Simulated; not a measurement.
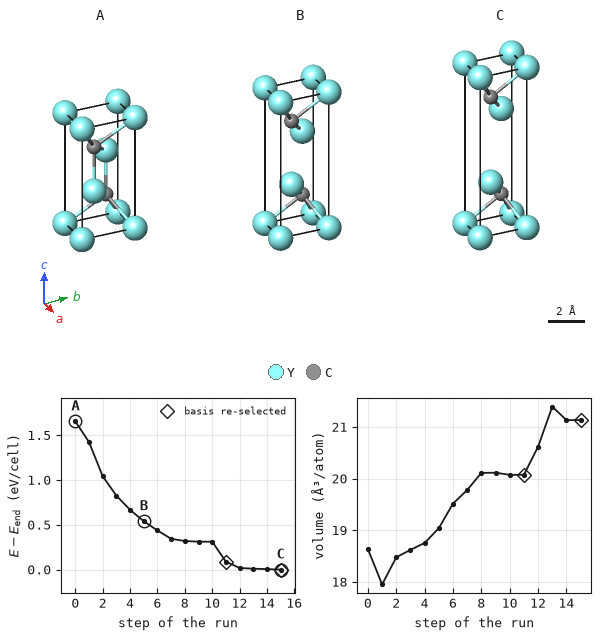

Frames of a relaxation of a crystal of Y3C2 (built on the A-type sesquioxide_164 type) (coarse preliminary run), marked on the history of the run. The picture is a ball-and-stick view of the cell of the calculation, seen slightly off an axis.

Case: anti-A-type sesquioxide type (P-3m1, No. 164).

The calculation used DFT PBE, scalar-relativistic, plane waves, PAW. (plane-wave cutoff 420 eV; k-point mesh 6 × 6 × 4; occupations gaussian; smearing width 0.1 eV; no spin polarisation; cell and atoms relaxed; force threshold 0.04 eV/Å; at most 70 steps)

### Describe the path.

The largest moves relative to the cell, 0.67 Å, are those of C atoms. By element the largest moves are C 0.67 Å, Y 0.55 Å. The drawn cell changes as follows: a = b 4.104 → 3.632 Å (−11.5 %), c 6.386 → 9.252 Å (+44.9 %); the volume changes by +13.4 %. Near-neighbour distances that change, for instance: C–Y 2.554 → 4.919 Å, Y–Y 3.007 → 4.326 Å, C–Y 2.840 → 2.637 Å, Y–Y 3.279 → 3.445 Å. Near contacts open: C–Y (2.55 → 4.92 Å). Among the angles between lasting bonds that change: C–Y–C 112.3° → 99.2°, Y–C–Y 112.3° → 99.2°, Y–C–Y 75.9° → 86.5°. The space group stays P-3m1 (No. 164). After 13 accepted moves (15 points after the start) the energy has fallen by 1.654 eV per cell of the calculation. Largest force component: 1.1 eV/Å at the start, 0.016 eV/Å at the end. Pressure: −0.16 GPa at the start and 0.01 GPa at the end. At 2 points the geometry stayed and the basis and grid were re-selected for the new cell (energy shift of 0.222 eV per cell of the calculation at most each time). The run took 65 s on 1 thread of Arm Neoverse V1, on a shared host, peak memory 0.37 GiB. Energy changes below include the shifts from bases selected anew. From step 0 to 5: C atoms move most (0.36 Å), volume +2.2 %, energy −1.114 eV per cell of the calculation. From step 5 to 15: Y atoms move most (0.36 Å), volume +11.0 %, energy −0.540 eV per cell of the calculation.
